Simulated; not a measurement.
**Tl2Br3: a closer look at a trial structure**

This session takes a relaxed cell of Tl2Br3 and sets out to see whether it has a gap, which orbitals make up the states near it and how charge is shared, tighten the relaxation, test it by its phonons and see how the gap depends on the functional.

Program: an electronic-structure code. Level of theory: DFT PBE, scalar-relativistic, plane waves, PAW, unless a step names another level. These are calculated values, not measurements.

3 further runs of the same task are left out: 2 that didn't finish, 1 set aside as unsound or not needed.

## Step 1: Starting point

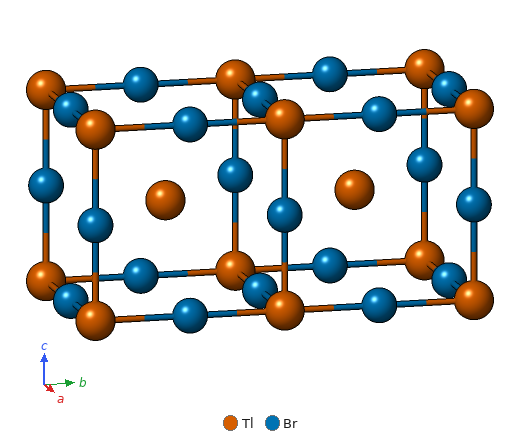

The starting structure, seen slightly off an axis (thallium orange, bromine blue). 1×2×1 cells are drawn. Atoms on the faces are drawn again on the opposite ones.

Coordinates:

```cif
data_structure
_symmetry_space_group_name_H-M 'P 1'
_symmetry_Int_Tables_number 1
_cell_length_a 5.8062
_cell_length_b 5.8062
_cell_length_c 5.8062
_cell_angle_alpha 90.000
_cell_angle_beta 90.000
_cell_angle_gamma 90.000
_cell_volume 195.74
loop_
_atom_site_label
_atom_site_type_symbol
_atom_site_fract_x
_atom_site_fract_y
_atom_site_fract_z
_atom_site_occupancy
Tl1 Tl 0.00000 0.00000 0.00000 1
Tl2 Tl 0.50000 0.50000 0.50000 1
Br1 Br 0.50000 0.00000 0.00000 1
Br2 Br 0.00000 0.50000 0.00000 1
Br3 Br 0.00000 0.00000 0.50000 1
```

It is the end of an earlier relaxation with the same method, from a generated guess; it needn't be the stable form of this composition. At a tolerance of 0.05 Å it has space group Pm-3m (No. 221); it has 39.15 Å³/atom, an uncorrected energy of -0.64 eV/atom over the elements.

## Step 2: Electronic structure at the relaxed geometry

The input, input.yaml:

```yaml
crystal:
  lattice:
    - [5.8061847728, 0.0, 0.0]
    - [0.0, 5.8061847728, 0.0]
    - [0.0, 0.0, 5.8061847728]
  atoms:
    - { symbol: Tl, position: [0.0, 0.0, 0.0] }
    - { symbol: Tl, position: [0.5, 0.5, 0.5] }
    - { symbol: Br, position: [0.5, 0.0, 0.0] }
    - { symbol: Br, position: [0.0, 0.5, 0.0] }
    - { symbol: Br, position: [0.0, 0.0, 0.5] }
basis:
  ecutwfc: 420
kpoints:
  mp_grid: { grid: [8, 8, 8] }
  band_path:
    path:
      - [[0.0, 0.0, 0.0], [0.0, 0.5, 0.0], [0.5, 0.5, 0.0], [0.0, 0.0, 0.0], [0.5, 0.5, 0.5], [0.0, 0.5, 0.0]]
      - [[0.5, 0.5, 0.5], [0.5, 0.5, 0.0]]
    npoints: 14
hamiltonian:
  xc: pbe
scf:
  occupations: { method: gaussian, width: 0.1 }
  n_extra_bands: 12
output:
  forces: true
  stress: true
  eigenvalues: true
  populations: true
  dos: { projected: true, de: 0.02, nscf_kmesh: { grid: [10, 10, 10] } }
  bader: true
  write_density: true
  write_potential: true
  elf: true
  volumetric_format: npy
```

The run is started by

```bash
> dft run input.yaml --threads 1 --pin off --max-ram 2048MiB --backend cpu --events-out ev --progress --plain --runs-dir out
```

What it wrote, shortened:

```text
Warning: RAYON_NUM_THREADS=1 ignored (pool sized by the plan → 1); use --threads N
scf.n_extra_bands = 12 over 24 filled bands (N_el = 47.0): the run solves 36 bands
[...]
Pseudopotentials: kind: paw
Pseudopotential: Tl, paw, valence charge 13, recommended cutoff 420 eV (normal), Tl.paw
Pseudopotential: Br, paw, valence charge 7, recommended cutoff 420 eV (normal), Br.paw
Functional definition: PBE
[...]
Crystal: 5 atoms, lattice volume = 195.737 Å³
Basis set: ecut = 420 eV, 3887 PW (Γ), exchange–correlation on 80×80×80 points (8 copies of the dense FFT grid, shifted against one another)
Bands: 36, of which v1, the nominal top of the filled ones, is band 24 counted from 1 (23 counted from 0)
Symmetry: 48 space group operations
Space group: Pm-3m (ITA 221), of the structure as read, at distance tolerance 5.8e-5 Å
k-points: 35 of 512
[...]
SCF iter   1: F=—  HF=-31241.071327 eV  |F-HF|=—  |Δ(HF+E_count)|=         —  Δρ=1.02e-3  dr2=4.96e-3  ethr=1.77e-3  ⟨swp⟩=8.3  Hψ=6457  notcnv=0  defer=47
[...]
SCF iter   7: F=-31241.068125 eV  HF=-31241.068125 eV  |F-HF|=2.97e-8  |Δ(HF+E_count)|=   1.09e-6  Δρ=3.31e-6  dr2=3.10e-8  ethr=2.13e-10  ⟨swp⟩=15.7  Hψ=10643  notcnv=0
[...]
NSCF: frozen V_eff on 86 k-points
NSCF: frozen V_eff on 56 k-points
SCF converged after 7 iterations
Free energy (F): -31241.068125 eV
[...]
E sigma→0 (E₀):  -31241.065250 eV
Entropy (-TS):   -0.005749 eV (-1.150 meV/atom)
Fermi energy:    3.248308 eV
[...]
--- Forces (eV/Å), atoms counted from 1 ---
  atom   1  Tl    -0.00000000     0.00000000     0.00000000
  atom   2  Tl     0.00000000     0.00000000     0.00000000
  atom   3  Br    -0.00000000    -0.00000000     0.00000000
  atom   4  Br     0.00000000     0.00000000     0.00000000
  atom   5  Br     0.00000000     0.00000000     0.00000000
[...]
--- Stress (GPa, compression-positive) ---
        0.004521       0.000000       0.000000
       -0.000000       0.004521       0.000000
        0.000000       0.000000       0.004521
  P = ⅓ Tr σ = 0.0045 GPa (0.045 kbar)
--- Band table (eV; the first three rows and the last of 35) ---
[...]
--- Löwdin populations: 5 sites ---
  site symbol       q [e]
     0     Tl     12.8855
     1     Tl     12.4601
     2     Br      7.1886
     3     Br      7.1886
     4     Br      7.1886
  spilling = 0.001885 (of n_electrons = 47.000000)
--- Bader charges: 5 sites ---
  site symbol  charge [e]  shift [e]
     0     Tl      0.8223     0.0000
     1     Tl      0.8172     0.0000
     2     Br     -0.5465     0.0000
     3     Br     -0.5465     0.0000
     4     Br     -0.5465     0.0000
  estimated error of the sums over rays = 3.7e-4 e
```

Wall time 61 s (1 thread of Arm Neoverse V2, shared host); peak memory 0.6 GiB.

Per atom:

```
atom  Löwdin electrons  Bader charge (e)  Bader volume (Å³)
 Tl1             12.89             +0.82               23.8
 Tl2             12.46             +0.82               43.2
 Br3              7.19             -0.55               42.2
 Br4              7.19             -0.55               42.2
 Br5              7.19             -0.55               42.2
```

From bands.tsv, the levels nearest the Fermi level at the path's corners, in eV from the Fermi level:

```
point  band 20  band 21  band 22  band 23  band 24  band 25  band 26  band 27
    Γ    -1.78    -1.78    -1.78    -1.78    -1.78     3.50     3.50     3.50
    X    -2.00    -1.88    -1.73    -1.73    -0.05     2.05     3.09     3.09
    M    -1.94    -1.94    -1.53    -1.29     1.02     2.67     2.78     2.78
    Γ    -1.78    -1.78    -1.78    -1.78    -1.78     3.50     3.50     3.50
    R    -1.53    -1.28    -1.28    -1.28     1.99     3.30     3.30     3.30
    X    -2.00    -1.88    -1.73    -1.73    -0.05     2.05     3.09     3.09
    R    -1.53    -1.28    -1.28    -1.28     1.99     3.30     3.30     3.30
    M    -1.94    -1.94    -1.53    -1.29     1.02     2.67     2.78     2.78
```

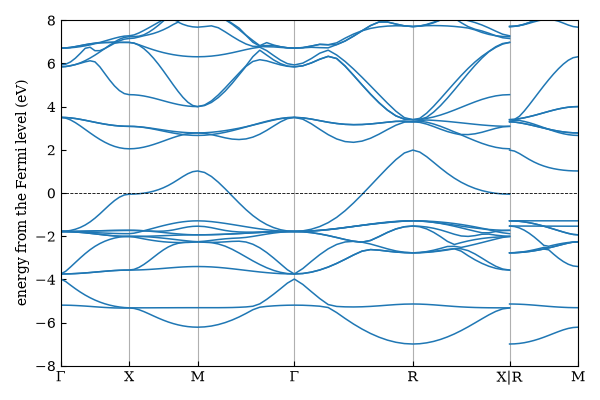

Bands along the path. Deeper bands lie below the window drawn.

Counts of states by energy window (eV from the Fermi level), total and by projection:

```
from  to  total  Tl 6s  Tl 6p  Br 4p
  -7  -6   0.99   0.54   0.01   0.41
  -6  -5   2.93   2.37   0.06   0.44
  -5  -4   0.08   0.05   0.00   0.02
  -4  -3   2.23   0.02   0.48   1.69
  -3  -2   6.37   0.20   0.57   5.49
  -2  -1   7.64   0.04   0.13   7.39
  -1   0   0.78   0.24   0.05   0.47
   0   1   0.86   0.31   0.07   0.45
   1   2   0.11   0.04   0.01   0.05
   2   3   3.72   0.01   3.31   0.24
   3   4   2.74   0.00   2.39   0.22
   4   5   1.76   0.02   1.27   0.16
   5   6   1.62   0.03   1.04   0.24
```

Below -7 eV lie 26 or so more states.

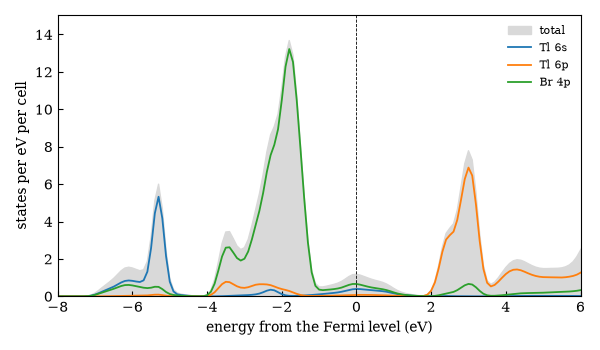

Total and projected density of states, smoothed over about 0.40 eV.

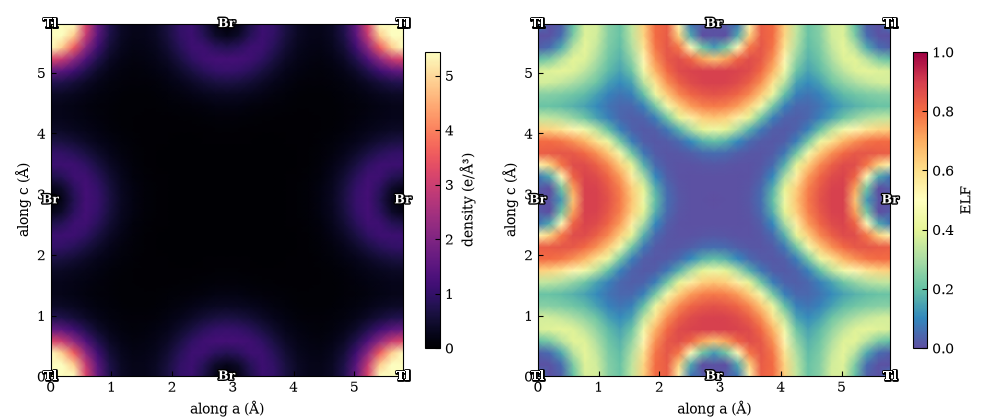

Density (left) and ELF (right) in a lattice plane of the grid's cell (edges 5.81 and 5.81 Å, at 0.000 of the third edge), which holds Tl and Br. Only atoms in the plane are labelled; the density scale stops at 5.43 e/Å³. Both are smooth fields of the valence electrons: close to the nuclei they are not physical.

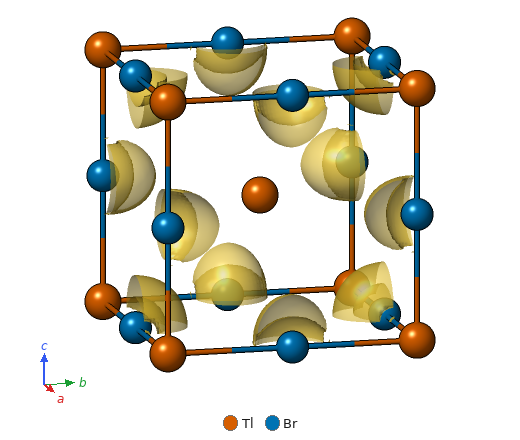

Surface of ELF = 0.84, drawn in one cell.

Outside the cores ELF peaks at 0.90 beside Br, off the lines to its neighbours, 0.9 Å from Br.

## Step 3: Tight relaxation for the response runs, on the response runs' mesh and smearing

The input, input.yaml:

```yaml
crystal:
  lattice:
    - [5.8061847728, 0.0, 0.0]
    - [0.0, 5.8061847728, 0.0]
    - [0.0, 0.0, 5.8061847728]
  atoms:
    - { symbol: Tl, position: [0.0, 0.0, 0.0] }
    - { symbol: Tl, position: [0.5, 0.5, 0.5] }
    - { symbol: Br, position: [0.5, 0.0, 0.0] }
    - { symbol: Br, position: [0.0, 0.5, 0.0] }
    - { symbol: Br, position: [0.0, 0.0, 0.5] }
basis:
  ecutwfc: 420
kpoints:
  mp_grid: { grid: [8, 8, 8] }
hamiltonian:
  xc: pbe
scf:
  occupations: { method: fermi_dirac, width: 0.15 }
output:
  forces: true
  stress: true
  eigenvalues: true
relax:
  adjacent_minimum: "off"
  f_tol: 0.001
  max_steps: 60
  cell: { stress_tol: 0.01 }
```

The run is started by

```bash
> dft run input.yaml --threads 1 --pin off --max-ram 2048MiB --backend cpu --events-out ev --progress --plain --runs-dir out
```

What it wrote, shortened:

```text
Warning: RAYON_NUM_THREADS=1 ignored (pool sized by the plan → 1); use --threads N
band count auto-derived: 30 (N_el = 47.0; filled up to band 24; 29 by the electrons, moments and atoms)
[...]
[... 4 set-up lines as earlier in the session ...]
[...]
Crystal: 5 atoms, lattice volume = 195.737 Å³
Basis set: ecut = 420 eV, 3887 PW (Γ), exchange–correlation on 80×80×80 points (8 copies of the dense FFT grid, shifted against one another)
Bands: 30, of which v1, the nominal top of the filled ones, is band 24 counted from 1 (23 counted from 0)
[... 2 set-up lines as earlier in the session ...]
k-points: 35 of 512
[...]
  P = ⅓ Tr σ = 0.0000 GPa (0.000 kbar)
--- Band table (eV; the first three rows and the last of 35) ---
[...]
--- Relaxed structure (3 steps of the walk, 3 accepted, 1 SCFs on fresh bases) ---
  F+E_penalty+E_count = -31241.10558621 eV   max|allowed force component| = 3.986e-29 eV/Å   (the final SCF, on the basis selected at the relaxed cell)
  cell:  # Å, volume = 196.2375 Å³
    - [5.811131214910366, -8.024708101613482e-35, 1.6049416203226965e-35]
    - [1.7654357823549661e-34, 5.811131214910366, -1.2037062152420224e-35]
    - [1.6049416203226965e-35, -1.2037062152420224e-35, 5.811131214910366]
  atoms:
    - { symbol: Tl, position: [-1.0365724335725804e-37, 1.6601355277245486e-38, -8.638103640256245e-39] }
    - { symbol: Tl, position: [0.49999999999999994, 0.49999999999999994, 0.49999999999999994] }
    - { symbol: Br, position: [0.49999999999999994, -9.44792576098644e-40, 1.835597021543248e-38] }
    - { symbol: Br, position: [-1.7276207015034015e-38, 0.49999999999999994, 7.558340665112156e-39] }
    - { symbol: Br, position: [-1.036572431159123e-37, -3.3337681287396943e-38, 0.49999999999999994] }
```

Wall time 37 s (1 thread of Arm Neoverse V2, shared host); peak memory 0.48 GiB.

The steps of the relaxation:

| step | E - E(step 1) (eV/cell) | largest force component (eV/Å) | pressure (GPa) | volume (Å³) |
| --- | --- | --- | --- | --- |
| 1 | 0.0000 | 0.0000 | 0.05 | 195.74 |
| 2 | 0.0000 | 0.0000 | 0.02 | 195.98 |
| 3 | 0.0000 | 0.0000 | 0.00 | 196.24 |
| 4 | -0.0001 | 0.0000 | 0.00 | 196.24 |

Step 1 is the start. Step 4 repeats the geometry before it on a plane-wave basis chosen anew for that cell, so its energy need not be comparable with the rows above.

|  | before | after | change |
| --- | --- | --- | --- |
| a (Å) | 5.806 | 5.811 | +0.1 % |
| b (Å) | 5.806 | 5.811 | +0.1 % |
| c (Å) | 5.806 | 5.811 | +0.1 % |
| volume (Å³/atom) | 39.15 | 39.25 | +0.3 % |
| shortest distance (Å) | 2.903 | 2.906 | +0.1 % |
| space group (0.01 Å) | Pm-3m | Pm-3m | same |

The run keeps the 48 symmetry operations of the start, so it could not have lowered the symmetry.

## Step 4: Variant: ecutrho_ratio 4, dispersion d3bjatm

The input, input.yaml:

```yaml
crystal:
  lattice:
    - [5.8111312149, 0.0, 0.0]
    - [0.0, 5.8111312149, 0.0]
    - [0.0, 0.0, 5.8111312149]
  atoms:
    - { symbol: Tl, position: [0.0, 0.0, 0.0] }
    - { symbol: Tl, position: [0.5, 0.5, 0.5] }
    - { symbol: Br, position: [0.5, 0.0, 0.0] }
    - { symbol: Br, position: [0.0, 0.5, 0.0] }
    - { symbol: Br, position: [0.0, 0.0, 0.5] }
basis:
  ecutwfc: 420
  ecutrho_ratio: 4
kpoints:
  mp_grid: { grid: [8, 8, 8] }
hamiltonian:
  xc: pbe
  dispersion: d3bjatm
scf:
  occupations: { method: fermi_dirac, width: 0.15 }
output:
  forces: true
  eigenvalues: true
  stress: true
```

The run is started by

```bash
> dft run input.yaml --threads 1 --pin off --max-ram 2048MiB --backend cpu --events-out ev --progress --plain --runs-dir out
```

What it wrote, shortened:

```text
Warning: RAYON_NUM_THREADS=1 ignored (pool sized by the plan → 1); use --threads N
band count auto-derived: 30 (N_el = 47.0; filled up to band 24; 29 by the electrons, moments and atoms)
[...]
[... 4 set-up lines as earlier in the session ...]
[...]
Crystal: 5 atoms, lattice volume = 196.238 Å³
Basis set: ecut = 420 eV, 3887 PW (Γ), exchange–correlation on 80×80×80 points (8 copies of the dense FFT grid, shifted against one another)
Bands: 30, of which v1, the nominal top of the filled ones, is band 24 counted from 1 (23 counted from 0)
[... 2 set-up lines as earlier in the session ...]
k-points: 35 of 512
[...]
SCF iter   1: F=—  HF=-31242.312521 eV  |F-HF|=—  |Δ(HF+E_count)|=         —  Δρ=9.65e-4  dr2=4.60e-3  ethr=1.77e-3  ⟨swp⟩=6.7  Hψ=4778  notcnv=0
[...]
SCF iter   7: F=-31242.309010 eV  HF=-31242.309010 eV  |F-HF|=2.46e-8  |Δ(HF+E_count)|=   1.09e-6  Δρ=3.16e-6  dr2=2.44e-8  ethr=2.13e-10  ⟨swp⟩=7.3  Hψ=5294  notcnv=0
[...]
SCF converged after 7 iterations
Free energy (F): -31242.309010 eV
[...]
E sigma→0 (E₀):  -31242.271265 eV
Entropy (-TS):   -0.075489 eV (-15.098 meV/atom)
Fermi energy:    3.240391 eV
[...]
--- Forces (eV/Å), atoms counted from 1 ---
  atom   1  Tl    -0.00000000    -0.00000000     0.00000000
  atom   2  Tl     0.00000000    -0.00000000    -0.00000000
  atom   3  Br    -0.00000000    -0.00000000    -0.00000000
  atom   4  Br     0.00000000    -0.00000000     0.00000000
  atom   5  Br     0.00000000    -0.00000000     0.00000000
[...]
--- Stress (GPa, compression-positive) ---
       -1.000550       0.000000       0.000000
        0.000000      -1.000550       0.000000
        0.000000       0.000000      -1.000550
  P = ⅓ Tr σ = -1.0005 GPa (-10.005 kbar)
--- Band table (eV; the first three rows and the last of 35) ---
[...]
```

Run time: 8.5 s. Hardware: 1 thread of Arm Neoverse V2, shared host; peak memory 0.46 GiB.

```
    run     ending                                     energy change  pressure (GPa)  gap (eV)  force (eV/Å)  cycles   time
 step 3  converged                                                 0             0.0      0.00          0.00      24   37 s
variant  converged  -240.7 meV/atom (offset of the dispersion model)            -1.0      0.00          0.00       7  8.5 s
```

Changing the dispersion term moves the energy by -240.7 meV/atom, and the pressure goes from 0.0 to -1.0 GPa. The dispersion term adds attraction between atoms and pulls the pressure down.

## Step 5: Phonons at the zone centre

input.yaml: that of step 3 with these lines changed.

```diff
@@ -2,5 +2,5 @@
   lattice:
-    - [5.8061847728, 0.0, 0.0]
-    - [0.0, 5.8061847728, 0.0]
-    - [0.0, 0.0, 5.8061847728]
+    - [5.8111312149, 0.0, 0.0]
+    - [0.0, 5.8111312149, 0.0]
+    - [0.0, 0.0, 5.8111312149]
   atoms:
@@ -20,9 +20,5 @@
 output:
-  forces: true
-  stress: true
   eigenvalues: true
-relax:
-  adjacent_minimum: "off"
-  f_tol: 0.001
-  max_steps: 60
-  cell: { stress_tol: 0.01 }
+phonons:
+  method: dfpt
+  eigenvectors: true
```

The run is started by

```bash
> dft run input.yaml --threads 1 --pin off --max-ram 2048MiB --backend cpu --events-out ev --progress --plain --runs-dir out
```

What it wrote:

```text
Warning: RAYON_NUM_THREADS=1 ignored (pool sized by the plan → 1); use --threads N
band count auto-derived: 30 (N_el = 47.0; filled up to band 24; 29 by the electrons, moments and atoms)
zone centre: on kpoints.mp_grid the ground state, and the responses unless they are solved on pairs of k-points, stand on 125 of the mesh's 512 k-points, reduced under 8 symmetry operations, with k and −k counted as one. Each operation leaves every solved displacement unchanged or reverses it
Engine: dft, aarch64-unknown-linux-gnu
[... 4 set-up lines as earlier in the session ...]
  parameter kappa = 0.804
  parameter beta = 0.06672455060314922
  exchange = pbe_x(kappa = kappa, mu = beta*pi^2/3)
  correlation = pbe_c(beta = beta)
Crystal: 5 atoms, lattice volume = 196.238 Å³
Basis set: ecut = 420 eV, 3887 PW (Γ), exchange–correlation on 80×80×80 points (8 copies of the dense FFT grid, shifted against one another)
Bands: 30, of which v1, the nominal top of the filled ones, is band 24 counted from 1 (23 counted from 0)
[... 1 set-up line as earlier in the session ...]
k-points: 125 of 512 (irreducible under 8 space group operations)
Non-local potential: Tl, projectors of the file, l = 0: 2, l = 1: 2, l = 2: 2, l = 3: 1
Non-local potential: Br, projectors of the file, l = 0: 2, l = 1: 2, l = 2: 2
PAW form: soft (Blöchl's): semilocal exchange-correlation on the pseudo side does not see the compensation charge
PAW one-centre angular grid: Tl, 590 points (default); XC on 64 Gauss nodes
PAW one-centre angular grid: Br, 110 points (default); XC on 64 Gauss nodes
Initial density: superposition of atomic densities (neutral atoms: chi_scale 0, normalization atom), corrected by the library's trained network
Initial wavefunctions: pseudopotential atomic-orbital guess
Functional: x = pbe(κ = 0.804, μ = 0.2195149727645171), c = pbe(β = 0.06672455060314922)
SCF iter   1: F=—  HF=-31241.109095 eV  |F-HF|=—  |Δ(HF+E_count)|=         —  Δρ=9.65e-4  dr2=4.59e-3  ethr=1.77e-3  ⟨swp⟩=6.7  Hψ=17269  notcnv=0
preconditioner: auto → Kerker (q_TF=auto, 2.150 Å⁻¹)  [metal: Δε(μ)=0.061 eV  Ē_g=11.626 eV  σ=0.150 eV  W_gap=0.10  n_scr=26 (ndim 8)  ℏωp=18.2 eV  f_vac=0.043  D(μ)=1.05/eV (n_scr^D=0)]
SCF iter   2: F=—  HF=-31241.106467 eV  |F-HF|=—  |Δ(HF+E_count)|=   2.63e-3  Δρ=5.53e-4  dr2=2.27e-3  ethr=9.77e-6  ⟨swp⟩=2.8  Hψ=8265  notcnv=0
SCF iter   3: F=—  HF=-31241.105925 eV  |F-HF|=—  |Δ(HF+E_count)|=   5.42e-4  Δρ=2.46e-4  dr2=8.09e-4  ethr=4.82e-6  ⟨swp⟩=1.2  Hψ=4237  notcnv=0
SCF iter   4: F=—  HF=-31241.105597 eV  |F-HF|=—  |Δ(HF+E_count)|=   3.28e-4  Δρ=1.32e-4  dr2=1.07e-4  ethr=1.72e-6  ⟨swp⟩=2.9  Hψ=7110  notcnv=0
SCF iter   5: F=—  HF=-31241.105581 eV  |F-HF|=—  |Δ(HF+E_count)|=   1.64e-5  Δρ=4.24e-5  dr2=5.73e-6  ethr=2.28e-7  ⟨swp⟩=2.6  Hψ=5863  notcnv=0
SCF iter   6: F=—  HF=-31241.105586 eV  |F-HF|=—  |Δ(HF+E_count)|=   4.96e-6  Δρ=1.42e-5  dr2=5.37e-7  ethr=1.22e-8  ⟨swp⟩=2.0  Hψ=6216  notcnv=0
SCF iter   7: F=—  HF=-31241.105586 eV  |F-HF|=—  |Δ(HF+E_count)|=   5.34e-7  Δρ=2.82e-6  dr2=2.10e-8  ethr=1.14e-9  ⟨swp⟩=2.0  Hψ=6552  notcnv=0
SCF iter   8: F=—  HF=-31241.105586 eV  |F-HF|=—  |Δ(HF+E_count)|=   2.90e-8  Δρ=9.37e-7  dr2=2.42e-9  ethr=4.46e-11  ⟨swp⟩=2.1  Hψ=6306  notcnv=0
SCF iter   9: F=—  HF=-31241.105586 eV  |F-HF|=—  |Δ(HF+E_count)|=   5.04e-9  Δρ=3.53e-7  dr2=3.60e-10  ethr=5.14e-12  ⟨swp⟩=2.0  Hψ=6327  notcnv=0
SCF iter  10: F=—  HF=-31241.105586 eV  |F-HF|=—  |Δ(HF+E_count)|=  5.38e-10  Δρ=1.13e-7  dr2=5.38e-11  ethr=1.00e-12  ⟨swp⟩=2.4  Hψ=6737  notcnv=0
SCF iter  11: F=-31241.105586 eV  HF=-31241.105586 eV  |F-HF|=3.64e-12  |Δ(HF+E_count)|=  1.09e-10  Δρ=3.86e-8  dr2=4.82e-12  ethr=1.00e-12  ⟨swp⟩=6.3  Hψ=17989  notcnv=0
SCF 1 converged in 11 iterations: F = -31241.105586 eV  dr2 = 4.82e-12
DFPT response loops at Γ: preconditioner auto → Kerker (q_TF=auto, 2.150 Å⁻¹) (partly filled bands, converged f_vac=0.051); β = 1.00, the filter's whole step (`scf.mixing.beta` (0.50) is not read by the response loops under this deck's `scf.mixing.preconditioner`; to damp them name `kerker` or `kerker_dos`, under which they read `scf.mixing.beta`, and type it under 1.00, their step now; both keys bind the ground state too); Broyden in place of MSR1
the run's response loops start from zero, take more passes and end by a threshold: the memory limit or budget leaves too little room for the subspace of the ground state's own states beside the solves, or none could be made (phonons.method)
```

It took 3.6 min on 1 thread of Arm Neoverse V2, shared host.

The run hit its time limit, so its numbers aren't used.

(Continued in part 2 of 2.)
